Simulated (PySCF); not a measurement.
CuH3IN

Input

```
{"job": {"kind": "uv", "xc": "PBE0", "basis": "def2-SVPD", "ip": true, "nstates": 15}, "charge": 0, "multiplicity": 1}
Cu    -0.007371     0.005176    -1.097589
N      0.001565    -0.001832     0.859047
H     -0.412483     0.845747     1.250401
H      0.948206    -0.067554     1.236718
H     -0.522974    -0.789424     1.243213
I     -0.006953     0.007877    -3.491790
```

Run with:

```sh
OMP_NUM_THREADS=1 python probes_run.py task.json out
```

Geometry: PBE0-D3(BJ)/def2-SVP; core potentials replace the inner electrons of I.

Level of theory: PBE0/def2-SVPD, SCF density, gas phase, scalar-relativistic core potentials on the heavy atoms in PySCF.

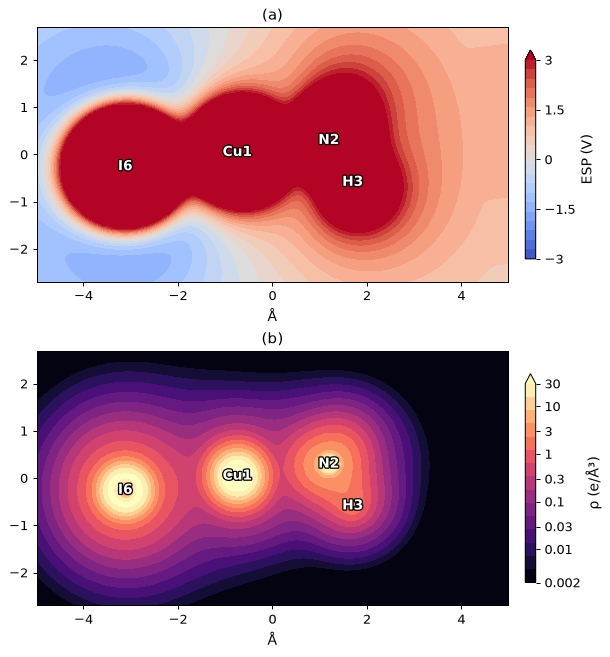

Figure 1. (a) electrostatic potential; (b) electron density on the plane of atoms Cu1, N2 and H3.

Q: Read the bonding off the picture.

A: The plane passes through Cu, N, H and I nuclei. Cu–N (1.96 Å): ρ at the midpoint is about 0.63 e/Å³. Cu–I (2.39 Å): the density is about 0.57 e/Å³ at the midpoint, with its minimum of 0.5 e/Å³ about 1.0 Å from Cu. N–H (1.02 Å): the density is about 2.8 e/Å³ at the midpoint. In this plane, outside the dense part of the molecule, the potential is most negative (−1.5 V) near I6.

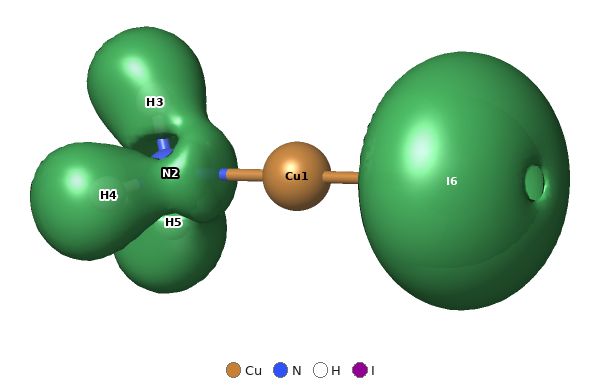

Figure 2. Isosurface of the ELF at 0.75 (green), seen at a tilt. Core shells and regions of very low density are left out.

Q: What do the ELF domains correspond to?

A: At this value the surface marks out one ring or bowl of non-bonding electrons around I and one joined region spread over several atoms (H, N), in which their bonds and any lone pairs are merged. Profiles from the grid: Cu–N (1.96 Å): the ELF peaks at about 0.95 in the valence shell of N, 0.7 Å from its nucleus, and is about 0.20 at the midpoint. Cu–I (2.39 Å): the ELF reaches about 0.60 near the midpoint.

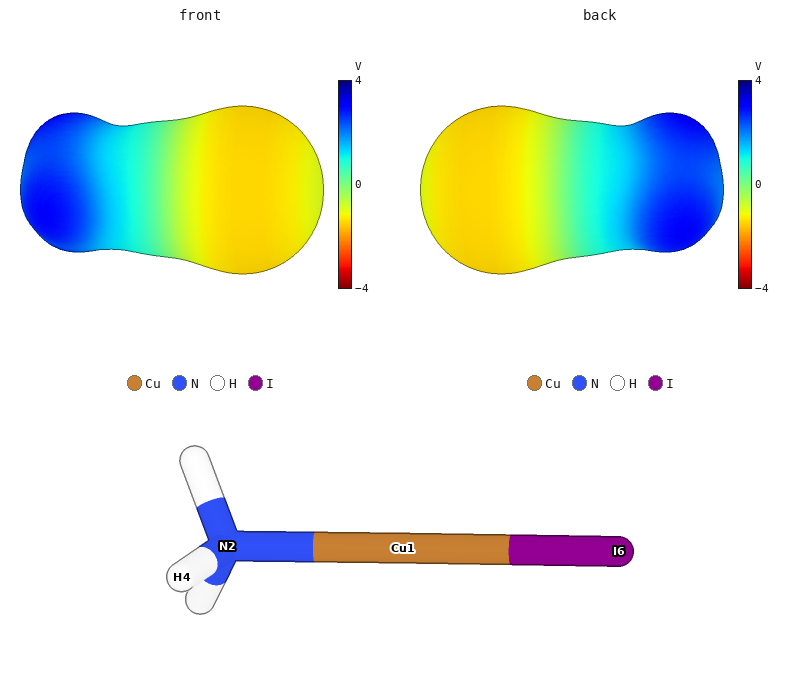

Figure 3. The molecular electrostatic potential painted on the density surface at 0.002 e/bohr³, seen from the front and from behind; red is negative and blue positive. The bare structure is drawn below in the same view.

Q: Where is the surface potential most negative and most positive?

A: The most negative region (about −1.5 V) lies over I6, the most positive (about +3.0 V) over H3, H4 and H5.

Q: How polar is the molecule by this calculation?

A: Its dipole moment is 9.18 D.

Timing: the TDDFT PBE0/def2-SVPD run behind this (6 atoms in its input) needed 46 s of wall time on one thread (processor not recorded).
